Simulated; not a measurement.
# Nb3OsC2: what a guessed cell relaxes into

Where does this trial cell of Nb3OsC2 go when cell and atoms are let free?

Method: DFT PBE, scalar-relativistic, plane waves, PAW.

## (1) The starting structure

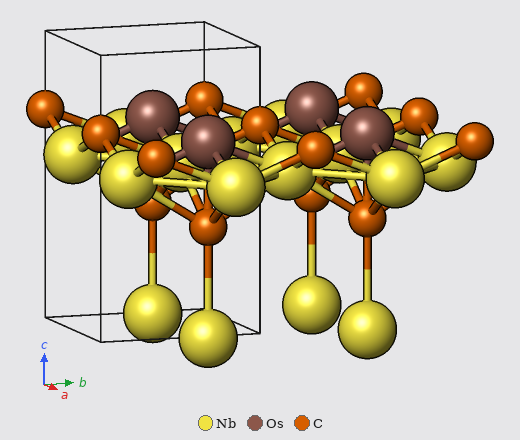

Start, viewed slightly off an axis; niobium yellow, osmium brown, carbon orange. 2×2×1 cells are drawn. Atoms on the faces are drawn again on the opposite ones.

As a file:

```cif
data_structure
_symmetry_space_group_name_H-M 'P 1'
_symmetry_Int_Tables_number 1
_cell_length_a 3.6536
_cell_length_b 3.6536
_cell_length_c 6.2923
_cell_angle_alpha 90.000
_cell_angle_beta 90.000
_cell_angle_gamma 90.000
_cell_volume 84.00
loop_
_atom_site_label
_atom_site_type_symbol
_atom_site_fract_x
_atom_site_fract_y
_atom_site_fract_z
_atom_site_occupancy
Nb1 Nb 0.50000 0.00000 0.61125 1
Nb2 Nb 0.00000 0.50000 0.61125 1
Nb3 Nb 0.50000 0.50000 0.04208 1
Os1 Os 0.50000 0.50000 0.72636 1
C1 C 0.50000 0.50000 0.43034 1
C2 C 0.00000 0.00000 0.72644 1
```

A structure generator made this guess: random cell by space group and Wyckoff sites (P4mm, No. 99). The dimensions are guesses.

## (2) Probe: one point on a coarse mesh

The input, input.yaml:

```yaml
crystal:
  lattice:
    - [3.65364146, 0.0, 0.0]
    - [0.0, 3.65364146, 0.0]
    - [0.0, 0.0, 6.29229933]
  atoms:
    - { symbol: Nb, position: [0.5, 0.0, 0.61124662] }
    - { symbol: Nb, position: [0.0, 0.5, 0.61124662] }
    - { symbol: Nb, position: [0.5, 0.5, 0.04207978] }
    - { symbol: Os, position: [0.5, 0.5, 0.72636405] }
    - { symbol: C, position: [0.5, 0.5, 0.43034158] }
    - { symbol: C, position: [0.0, 0.0, 0.72643816] }
basis:
  ecutwfc: 420
kpoints:
  mp_grid: { grid: [6, 6, 4] }
hamiltonian:
  xc: pbe
scf:
  occupations: { method: gaussian, width: 0.1 }
  lower_state_search: "off"
output:
  forces: true
  stress: true
  eigenvalues: true
```

Command:

```sh
$ dft run input.yaml --threads 1 --pin off --max-ram 2560MiB --backend cpu --events-out ev --progress --plain --runs-dir out
```

What it wrote (excerpt; [...] marks lines left out):

```text
Warning: RAYON_NUM_THREADS=1 ignored (pool sized by the plan → 1); use --threads N
[...]
Pseudopotentials: kind: paw
Pseudopotential: Nb, paw, valence charge 13, recommended cutoff 420 eV (normal), Nb.paw
Pseudopotential: Os, paw, valence charge 16, recommended cutoff 420 eV (normal), Os.paw
Pseudopotential: C, paw, valence charge 4, recommended cutoff 420 eV (normal), C.paw
Functional definition: PBE
[...]
Crystal: 6 atoms, lattice volume = 83.997 Å³
Basis set: ecut = 420 eV, 1621 PW (Γ), exchange–correlation on 50×50×90 points (8 copies of the dense FFT grid, shifted against one another)
Bands: 38, of which v1, the nominal top of the filled ones, is band 32 counted from 1 (31 counted from 0)
Symmetry: 8 space group operations
[...]
SCF converged after 9 iterations
Free energy (F): -25508.857912 eV
[...]
E sigma→0 (E₀):  -25508.844522 eV
Entropy (-TS):   -0.026780 eV (-4.463 meV/atom)
Fermi energy:    17.645764 eV
[...]
--- Forces (eV/Å), atoms counted from 1 ---
  atom   1  Nb    -0.00000000     0.00000000   -16.13638473
  atom   2  Nb    -0.00000000     0.00000000   -16.13638473
  atom   3  Nb     0.00000000     0.00000000    17.89602485
  atom   4  Os    -0.00000000     0.00000000    18.48181056
  atom   5  C     -0.00000000     0.00000000    -8.72755749
  atom   6  C     -0.00000000     0.00000000     4.62241116
[...]
--- Stress (GPa, compression-positive) ---
      205.267212       0.000000      -0.000000
        0.000000     205.267212       0.000000
       -0.000000       0.000000     125.894579
  P = ⅓ Tr σ = 178.8097 GPa (1788.097 kbar)
--- Band table (eV; the first three rows and the last of 30) ---
[...]
```

It took 19 s on 1 thread of Intel Xeon at 2.50GHz (Skylake/Cascade Lake), shared host; peak memory 0.38 GiB.

The probe gives pressure 178.8 GPa, largest force 18.48 eV/Å, gap on this mesh none (metal). A cheap, loose relaxation comes first.

## (3) A loose first relaxation

Changes to input.yaml since step 2:

```diff
@@ -25 +25,6 @@
   eigenvalues: true
+relax:
+  adjacent_minimum: "off"
+  f_tol: 0.04
+  max_steps: 70
+  cell: { stress_tol: 0.4 }
```

Command:

```sh
$ dft run input.yaml --threads 1 --pin off --max-ram 2560MiB --backend cpu --events-out ev --progress --plain --runs-dir out
```

What it wrote:

```text
Warning: RAYON_NUM_THREADS=1 ignored (pool sized by the plan → 1); use --threads N
Engine: dft, x86_64-unknown-linux-gnu
[... 5 set-up lines as earlier in the session ...]
  parameter kappa = 0.804
  parameter beta = 0.06672455060314922
  exchange = pbe_x(kappa = kappa, mu = beta*pi^2/3)
  correlation = pbe_c(beta = beta)
Crystal: 6 atoms, lattice volume = 83.997 Å³
Basis set: ecut = 420 eV, 1621 PW (Γ), exchange–correlation on 50×50×90 points (8 copies of the dense FFT grid, shifted against one another)
Bands: 38, of which v1, the nominal top of the filled ones, is band 32 counted from 1 (31 counted from 0)
[... 1 set-up line as earlier in the session ...]
Space group: P4mm (ITA 99), of the structure as read, at distance tolerance 4.4e-5 Å
k-points: 30 of 144 (time reversal used)
Non-local potential: Nb, projectors of the file, l = 0: 3, l = 1: 2, l = 2: 2, l = 3: 1
Non-local potential: Os, projectors of the file, l = 0: 3, l = 1: 2, l = 2: 2, l = 3: 1
Non-local potential: C, projectors of the file, l = 0: 2, l = 1: 2, l = 2: 1
PAW form: soft (Blöchl's): semilocal exchange-correlation on the pseudo side does not see the compensation charge
PAW one-centre angular grid: Nb, 590 points (default); XC on 64 Gauss nodes
PAW one-centre angular grid: Os, 590 points (default); XC on 64 Gauss nodes
PAW one-centre angular grid: C, 110 points (default); XC on 64 Gauss nodes
Initial density: superposition of atomic densities (neutral atoms: chi_scale 0, normalization atom), corrected by the library's trained network
Initial wavefunctions: pseudopotential atomic-orbital guess
Functional: x = pbe(κ = 0.804, μ = 0.2195149727645171), c = pbe(β = 0.06672455060314922)
SCF iter   1: F=—  HF=-25509.302234 eV  |F-HF|=—  |Δ(HF+E_count)|=         —  Δρ=3.91e-2  dr2=3.92e0  ethr=1.77e-3  ⟨swp⟩=7.2  Hψ=5190  notcnv=0
preconditioner: auto → LDOS  [metal: Δε(μ)=0.006 eV  Ē_g=6.995 eV  σ=0.100 eV  W_gap=0.03  n_scr=20 (ndim 8)  ℏωp=22.6 eV  f_vac=0.043  D(μ)=4.86/eV (n_scr^D=46)  β→1.0]
SCF iter   2: F=—  HF=-25508.934097 eV  |F-HF|=—  |Δ(HF+E_count)|=   3.68e-1  Δρ=1.85e-2  dr2=3.36e-1  ethr=1.77e-3  ⟨swp⟩=3.2  Hψ=2514  notcnv=0  defer=28
SCF iter   3: F=—  HF=-25508.882482 eV  |F-HF|=—  |Δ(HF+E_count)|=   5.16e-2  Δρ=8.37e-3  dr2=1.24e-1  ethr=5.34e-4  ⟨swp⟩=2.9  Hψ=2194  notcnv=0  defer=28
SCF iter   4: F=—  HF=-25508.859126 eV  |F-HF|=—  |Δ(HF+E_count)|=   2.34e-2  Δρ=2.10e-3  dr2=9.44e-3  ethr=1.97e-4  ⟨swp⟩=2.0  Hψ=1994  notcnv=0  defer=28
SCF iter   5: F=—  HF=-25508.858004 eV  |F-HF|=—  |Δ(HF+E_count)|=   1.12e-3  Δρ=7.21e-4  dr2=4.32e-4  ethr=1.50e-5  ⟨swp⟩=2.0  Hψ=1690  notcnv=0  defer=28
SCF iter   6: F=—  HF=-25508.857932 eV  |F-HF|=—  |Δ(HF+E_count)|=   7.15e-5  Δρ=1.99e-4  dr2=6.42e-5  ethr=6.86e-7  ⟨swp⟩=2.5  Hψ=1947  notcnv=0  defer=28
SCF iter   7: F=—  HF=-25508.857911 eV  |F-HF|=—  |Δ(HF+E_count)|=   2.10e-5  Δρ=6.43e-5  dr2=5.01e-6  ethr=1.02e-7  ⟨swp⟩=2.1  Hψ=1531  notcnv=0  defer=28
SCF iter   8: F=—  HF=-25508.857912 eV  |F-HF|=—  |Δ(HF+E_count)|=   2.68e-7  Δρ=2.00e-5  dr2=5.03e-7  ethr=7.95e-9  ⟨swp⟩=2.2  Hψ=1810  notcnv=0  defer=28
SCF iter   9: F=-25508.857912 eV  HF=-25508.857912 eV  |F-HF|=7.88e-9  |Δ(HF+E_count)|=   1.23e-9  Δρ=4.90e-6  dr2=1.83e-8  ethr=1.59e-10  ⟨swp⟩=10.8  Hψ=5360  notcnv=0
SCF 1 converged in 9 iterations: F = -25508.857912 eV  dr2 = 1.83e-8
relax step   1: F+E_penalty+E_count = -25508.85791160 eV  Δ(F+E_penalty+E_count) = +0.000e0 eV  max|allowed force component| = 1.848e1 eV/Å  Δτ_max = 0.0000 Å  P = +178.810 GPa  Ω = 83.997 Å³  (9 SCF iters, dr2 threshold 1.00e-7 eV, accepted)
[... from here on, the SCF cycles and remarks between the steps are left out ...]
relax step   2: F+E_penalty+E_count = -25524.45330996 eV  Δ(F+E_penalty+E_count) = -1.560e1 eV  max|allowed force component| = 1.145e1 eV/Å  Δτ_max = 0.1721 Å  P = +81.993 GPa  Ω = 94.658 Å³  energy of the carried Pulay correction = -1.212e-2 eV  (8 SCF iters, dr2 threshold 6.00e-7 eV, accepted)
relax step   3: F+E_penalty+E_count = -25532.01870361 eV  Δ(F+E_penalty+E_count) = -7.565e0 eV  max|allowed force component| = 6.280e0 eV/Å  Δτ_max = 0.1958 Å  P = +32.653 GPa  Ω = 102.065 Å³  energy of the carried Pulay correction = -1.973e-2 eV  (8 SCF iters, dr2 threshold 6.00e-7 eV, accepted)
relax step   4: F+E_penalty+E_count = -25535.06475881 eV  Δ(F+E_penalty+E_count) = -3.046e0 eV  max|allowed force component| = 2.371e0 eV/Å  Δτ_max = 0.1947 Å  P = +8.728 GPa  Ω = 107.111 Å³  energy of the carried Pulay correction = -2.458e-2 eV  (9 SCF iters, dr2 threshold 6.00e-7 eV, accepted)
relax step   5: F+E_penalty+E_count = -25535.74589338 eV  Δ(F+E_penalty+E_count) = -6.811e-1 eV  max|allowed force component| = 1.924e0 eV/Å  Δτ_max = 0.1480 Å  P = +3.400 GPa  Ω = 109.946 Å³  energy of the carried Pulay correction = -2.720e-2 eV  (8 SCF iters, dr2 threshold 6.00e-7 eV, accepted)
relax step   6: F+E_penalty+E_count = -25536.14272832 eV  Δ(F+E_penalty+E_count) = -3.968e-1 eV  max|allowed force component| = 1.535e0 eV/Å  Δτ_max = 0.1949 Å  P = +3.163 GPa  Ω = 112.668 Å³  energy of the carried Pulay correction = -2.964e-2 eV  (7 SCF iters, dr2 threshold 6.00e-7 eV, accepted)
relax step   7: F+E_penalty+E_count = -25536.43632545 eV  Δ(F+E_penalty+E_count) = -2.936e-1 eV  max|allowed force component| = 1.144e0 eV/Å  Δτ_max = 0.1923 Å  P = +3.043 GPa  Ω = 115.491 Å³  energy of the carried Pulay correction = -3.211e-2 eV  (7 SCF iters, dr2 threshold 6.00e-7 eV, accepted)
relax step   8: F+E_penalty+E_count = -25536.70643417 eV  Δ(F+E_penalty+E_count) = -2.701e-1 eV  max|allowed force component| = 3.938e-1 eV/Å  Δτ_max = 0.1917 Å  P = -0.136 GPa  Ω = 118.786 Å³  energy of the carried Pulay correction = -3.490e-2 eV  (8 SCF iters, dr2 threshold 6.00e-7 eV, accepted)
relax step   9: F+E_penalty+E_count = -25536.79339690 eV  Δ(F+E_penalty+E_count) = -8.696e-2 eV  max|allowed force component| = 9.343e-1 eV/Å  Δτ_max = 0.1225 Å  P = -0.854 GPa  Ω = 118.761 Å³  energy of the carried Pulay correction = -3.488e-2 eV  (7 SCF iters, dr2 threshold 6.00e-7 eV, accepted)
relax step  10: F+E_penalty+E_count = -25536.82989526 eV  Δ(F+E_penalty+E_count) = -3.650e-2 eV  max|allowed force component| = 1.410e-1 eV/Å  Δτ_max = 0.1063 Å  P = +0.284 GPa  Ω = 117.700 Å³  energy of the carried Pulay correction = -3.399e-2 eV  (7 SCF iters, dr2 threshold 6.00e-7 eV, accepted)
relax step  11: F+E_penalty+E_count = -25536.82316617 eV  Δ(F+E_penalty+E_count) = +6.729e-3 eV  max|allowed force component| = 5.458e-1 eV/Å  Δτ_max = 0.0564 Å  P = +0.117 GPa  Ω = 118.047 Å³  energy of the carried Pulay correction = -3.428e-2 eV  (6 SCF iters, dr2 threshold 6.00e-7 eV, rejected (line search))
relax step  12: F+E_penalty+E_count = -25536.84213968 eV  Δ(F+E_penalty+E_count) = -1.224e-2 eV  max|allowed force component| = 1.620e-1 eV/Å  Δτ_max = 0.0369 Å  P = -0.061 GPa  Ω = 118.105 Å³  energy of the carried Pulay correction = -3.433e-2 eV  (8 SCF iters, accepted)
relax step  13: F+E_penalty+E_count = -25536.88457307 eV  Δ(F+E_penalty+E_count) = -4.243e-2 eV  max|allowed force component| = 4.870e-1 eV/Å  Δτ_max = 0.0980 Å  P = -0.416 GPa  Ω = 118.462 Å³  energy of the carried Pulay correction = -3.463e-2 eV  (7 SCF iters, dr2 threshold 6.00e-7 eV, accepted)
relax step  14: F+E_penalty+E_count = -25537.02418340 eV  Δ(F+E_penalty+E_count) = -1.396e-1 eV  max|allowed force component| = 8.585e-1 eV/Å  Δτ_max = 0.1468 Å  P = -1.202 GPa  Ω = 118.443 Å³  energy of the carried Pulay correction = -3.461e-2 eV  (7 SCF iters, dr2 threshold 6.00e-7 eV, accepted)
relax step  15: F+E_penalty+E_count = -25537.20329860 eV  Δ(F+E_penalty+E_count) = -1.791e-1 eV  max|allowed force component| = 1.276e0 eV/Å  Δτ_max = 0.1956 Å  P = -2.415 GPa  Ω = 117.871 Å³  energy of the carried Pulay correction = -3.413e-2 eV  (7 SCF iters, dr2 threshold 6.00e-7 eV, accepted)
relax step  16: F+E_penalty+E_count = -25537.34966415 eV  Δ(F+E_penalty+E_count) = -1.464e-1 eV  max|allowed force component| = 3.980e-1 eV/Å  Δτ_max = 0.1952 Å  P = +0.977 GPa  Ω = 114.162 Å³  energy of the carried Pulay correction = -3.095e-2 eV  (7 SCF iters, dr2 threshold 6.00e-7 eV, accepted)
relax step  17: F+E_penalty+E_count = -25537.38029058 eV  Δ(F+E_penalty+E_count) = -3.063e-2 eV  max|allowed force component| = 2.382e-1 eV/Å  Δτ_max = 0.0554 Å  P = +0.062 GPa  Ω = 115.672 Å³  energy of the carried Pulay correction = -3.226e-2 eV  (6 SCF iters, dr2 threshold 6.00e-7 eV, accepted)
relax step  18: F+E_penalty+E_count = -25537.37928755 eV  Δ(F+E_penalty+E_count) = +1.003e-3 eV  max|allowed force component| = 4.864e-1 eV/Å  Δτ_max = 0.0276 Å  P = +0.892 GPa  Ω = 115.471 Å³  energy of the carried Pulay correction = -3.209e-2 eV  (7 SCF iters, dr2 threshold 6.00e-7 eV, rejected (line search))
relax step  19: F+E_penalty+E_count = -25537.38559257 eV  Δ(F+E_penalty+E_count) = -5.302e-3 eV  max|allowed force component| = 9.437e-2 eV/Å  Δτ_max = 0.0134 Å  P = +0.045 GPa  Ω = 115.866 Å³  energy of the carried Pulay correction = -3.243e-2 eV  (8 SCF iters, accepted)
relax step  20: F+E_penalty+E_count = -25537.38948479 eV  Δ(F+E_penalty+E_count) = -3.892e-3 eV  max|allowed force component| = 2.372e-2 eV/Å  Δτ_max = 0.0198 Å  P = +0.026 GPa  Ω = 116.258 Å³  energy of the carried Pulay correction = -3.276e-2 eV  (6 SCF iters, dr2 threshold 6.00e-7 eV, accepted)
relax step  21: F+E_penalty+E_count = -25537.54396964 eV  Δ(F+E_penalty+E_count) = -1.545e-1 eV  max|allowed force component| = 1.986e-2 eV/Å  Δτ_max = 0.0000 Å  P = +1.586 GPa  Ω = 116.258 Å³  stress off target by 1.99e0 GPa  SCF on the basis re-selected at this cell (its energy is not comparable with the rows above)  (8 SCF iters)
relax step  22: F+E_penalty+E_count = -25537.55001044 eV  Δ(F+E_penalty+E_count) = -6.041e-3 eV  max|allowed force component| = 1.464e-1 eV/Å  Δτ_max = 0.0084 Å  P = -0.587 GPa  Ω = 118.159 Å³  energy of the carried Pulay correction = -1.406e-3 eV  (7 SCF iters, dr2 threshold 6.00e-7 eV, accepted)
relax step  23: F+E_penalty+E_count = -25537.55230892 eV  Δ(F+E_penalty+E_count) = -2.298e-3 eV  max|allowed force component| = 9.245e-3 eV/Å  Δτ_max = 0.0119 Å  P = +0.032 GPa  Ω = 117.769 Å³  energy of the carried Pulay correction = -1.107e-3 eV  (5 SCF iters, dr2 threshold 6.00e-7 eV, accepted)
relax step  24: F+E_penalty+E_count = -25537.55348129 eV  Δ(F+E_penalty+E_count) = -1.172e-3 eV  max|allowed force component| = 9.167e-3 eV/Å  Δτ_max = 0.0000 Å  P = +0.029 GPa  Ω = 117.769 Å³  stress off target by 4.78e-2 GPa  SCF on the basis re-selected at this cell (its energy is not comparable with the rows above)  (5 SCF iters)
basis re-selected at this cell: Δ(F+E_penalty+E_count) = -1.172e-3 eV, ΔP = -0.003 GPa vs the last step (what re-selecting the basis moved, of the pressure what is left beyond the Pulay correction that the steps carried, after the strain that the cell walked since its last selection, with what the two solves' SCF thresholds leave and, on support functions, any second-order correction that the steps lacked; it is no measure of the basis error at this ecutwfc). This SCF's stress stands 4.78e-2 GPa from its target on what of the cell is left free (relax.cell.stress_tol is 4.00e-1 GPa) and its largest allowed force component is 9.17e-3 eV/Å (relax.f_tol is 4.00e-2 eV/Å): within both
SCF converged after 5 iterations
Free energy (F): -25537.553481 eV
Harris-Foulkes:  -25537.553481 eV  (|F-HF|=2.23e-9)
Internal energy: -25537.527947 eV  (E = F + TS)
E sigma→0 (E₀):  -25537.540714 eV
Entropy (-TS):   -0.025534 eV (-4.256 meV/atom)
Fermi energy:    11.248169 eV
--- Per-component energies (eV) ---
  E_band       = -740.905954
  E_kinetic    = 1919.693491
  E_local      = -6226.417396  (includes V_loc(G=0)·N_el)
  E_nonlocal   = 411.157491
  E_hartree    = 2366.940578
  E_xc         = -884.811921
  E_vxc        = -1035.608237  (∫ρ·V_xc dr)
  E_paw        = -18429.068378  (= ΣΔE_a)
  E_vpaw       = -543.613097  (= ΣTr[D̂ρ^β])
  E_aug_tail   = -0.000052  (compensation charges beyond the density's cutoff)
  E_ewald      = -4695.021760
  E_smearing   = -0.025534  (= −TS)
  E_closure    = 0.000000  (closes the sum)
  Σ components = -25537.553481   (vs F -25537.553481, Δ=0.00e0)
--- Forces (eV/Å), atoms counted from 1 ---
  atom   1  Nb     0.00000000    -0.00000000     0.00470750
  atom   2  Nb     0.00000000     0.00000000     0.00470750
  atom   3  Nb     0.00000000     0.00000000    -0.00469407
  atom   4  Os     0.00000000    -0.00000000     0.00803872
  atom   5  C     -0.00000000    -0.00000000    -0.00916872
  atom   6  C      0.00000000    -0.00000000    -0.00360224
  max |Σ_I F_I| component: 1.13e-5 eV/Å
--- Stress (GPa, compression-positive) ---
        0.047782       0.000000       0.000000
        0.000000       0.047782      -0.000000
        0.000000      -0.000000      -0.008340
  P = ⅓ Tr σ = 0.0291 GPa (0.291 kbar)
--- Band table (eV; the first three rows and the last of 30) ---
  k-point 0: bands = ["-74.1575", "-44.2004", "-43.7009", "-43.5590", "-33.9244", "-33.5227", "-33.5227", "-20.3378", "-20.3378", "-20.3356", "-20.1550", "-20.1550", "-19.6527", "-19.5738", "-19.5738", "-19.5482", "-1.6778", "0.4885", "6.6834", "7.3872", "7.3872", "7.5727", "8.0437", "8.2508", "8.2508", "8.4394", "9.0134", "9.7601", "10.4243", "10.4243", "10.8095", "11.1820", "12.0766", "12.1085", "12.1085", "12.1837", "13.4781", "14.0113"]
[... 3 lines left out ...]
--- Relaxed structure (22 steps of the walk, 20 accepted, 2 SCFs on fresh bases) ---
  F+E_penalty+E_count = -25537.55348129 eV   max|allowed force component| = 9.167e-3 eV/Å   (the final SCF, on the basis selected at the relaxed cell)
  cell:  # Å, volume = 117.7689 Å³
    - [4.227680657926119, -1.6067414707542572e-33, 3.163272270547444e-32]
    - [-3.2134829415085144e-34, 4.227680657926118, 0.0]
    - [5.44778577933404e-32, 0.0, 6.589100382375974]
  atoms:
    - { symbol: Nb, position: [0.5, 2.1382117680737563e-50, 0.5626005693422178] }
    - { symbol: Nb, position: [1.3988061029434146e-33, 0.49999999999999994, 0.5626005693422178] }
    - { symbol: Nb, position: [0.5, 0.49999999999999994, 0.2111281309692723] }
    - { symbol: Os, position: [0.5, 0.49999999999999994, 0.8268278091366997] }
    - { symbol: C, position: [0.5, 0.49999999999999994, 0.51717366459066] }
    - { symbol: C, position: [2.1450190544252986e-33, 0.0, 0.4673860666189322] }
```

It took 7.7 min on 1 thread of Intel Xeon at 2.50GHz (Skylake/Cascade Lake), shared host; peak memory 0.44 GiB.

Step by step:

```
step  E - E(step 1) (eV/cell)  largest force component (eV/Å)  pressure (GPa)  volume (Å³)
   1                   0.0000                         18.4818          178.81        84.00
   2                 -15.5954                         11.4525           81.99        94.66
   3                 -23.1608                          6.2799           32.65       102.06
   4                 -26.2068                          2.3713            8.73       107.11
   5                 -26.8880                          1.9244            3.40       109.95
   6                 -27.2848                          1.5346            3.16       112.67
   7                 -27.5784                          1.1441            3.04       115.49
   8                 -27.8485                          0.3938           -0.14       118.79
   9                 -27.9355                          0.9343           -0.85       118.76
  10                 -27.9720                          0.1410            0.28       117.70
  11                 -27.9653                          0.5458            0.12       118.05
  12                 -27.9842                          0.1620           -0.06       118.10
  13                 -28.0267                          0.4870           -0.42       118.46
  14                 -28.1663                          0.8585           -1.20       118.44
  15                 -28.3454                          1.2758           -2.42       117.87
  16                 -28.4918                          0.3980            0.98       114.16
  17                 -28.5224                          0.2382            0.06       115.67
  18                 -28.5214                          0.4864            0.89       115.47
  19                 -28.5277                          0.0944            0.04       115.87
  20                 -28.5316                          0.0237            0.03       116.26
  21                 -28.6861                          0.0199            1.59       116.26
  22                 -28.6921                          0.1464           -0.59       118.16
  23                 -28.6944                          0.0092            0.03       117.77
  24                 -28.6956                          0.0092            0.03       117.77
```

Step 1 is the start. Steps 21, 24 each repeat the geometry before them on a plane-wave basis chosen anew, so the energy can jump there without any move. Steps 11, 18 were tried and not accepted.

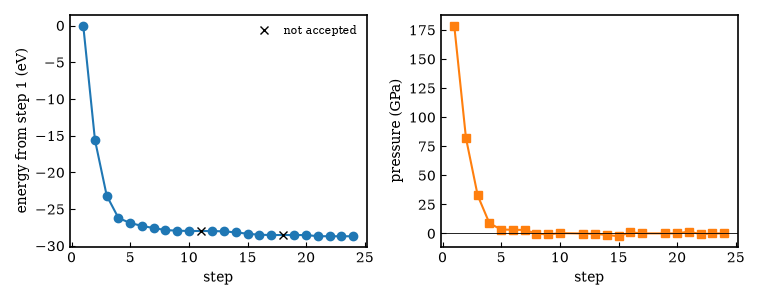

Energy and pressure along the relaxation.

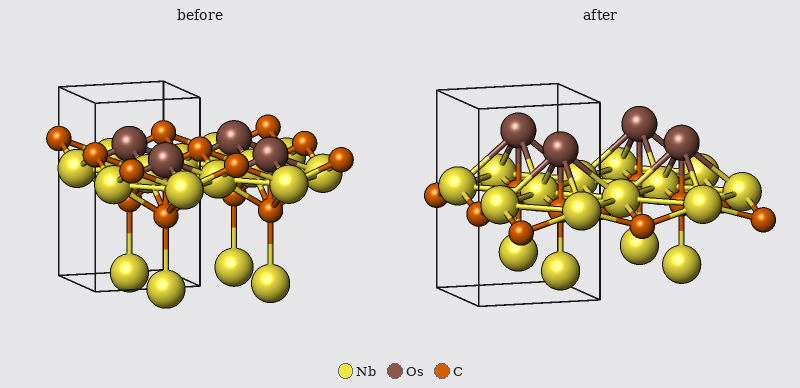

Before and after, at one scale.

|  | before | after | change |
| --- | --- | --- | --- |
| a (Å) | 3.654 | 4.228 | +15.7 % |
| b (Å) | 3.654 | 4.228 | +15.7 % |
| c (Å) | 6.292 | 6.589 | +4.7 % |
| volume (Å³/atom) | 14.00 | 19.63 | +40.2 % |
| shortest distance (Å) | 1.863 | 2.017 | +8.3 % |
| space group (0.01 Å) | P4mm | P4mm | same |

Forces and stress were held to the start's 8 operations: a distortion of lower symmetry was not tested.

(Part 1 of 3 ends here.)
